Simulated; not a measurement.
# Pair distribution of 72SiO₂–22SrO–6Al₂O₃ (mol %) glass

A 72SiO₂–22SrO–6Al₂O₃ (mol %) glass at 2.83 g/cm³. 93 atoms were held at 4000 K as a melt, then quenched to 300 K at 10 K/ps, with the pair potential of Pedone and co-workers (2006). After that the atoms were relaxed with PBE in the fixed cell. g(r) compares the number of pairs at each distance with that of a uniform spread of atoms; distances are smeared by 0.09 Å. Other pairs aren't drawn.

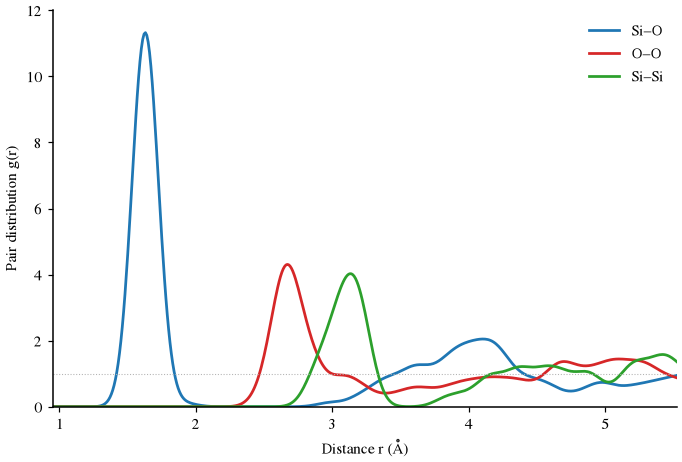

The Si–O bonds average 1.64 Å, with a spread of 0.04 Å. Any cutoff between 1.93 and 2.95 Å counts the same neighbours: every Si atom has four. The first O–O peak is at 2.67 Å, 1.62 times the bond length; in a regular tetrahedron the edge is 1.63 times the distance from the centre to a corner. Beyond 5.5 Å, half the width of the box, the cell's own copies would show.

Values given without a source come from calculations.

Measured cost: 85 s on 4 threads of Arm Neoverse V2, shared host (relaxation of atoms, PBE, Sr7Al4Si23O59, 93 atoms, k-mesh 1×1×1, cutoff 420 eV).
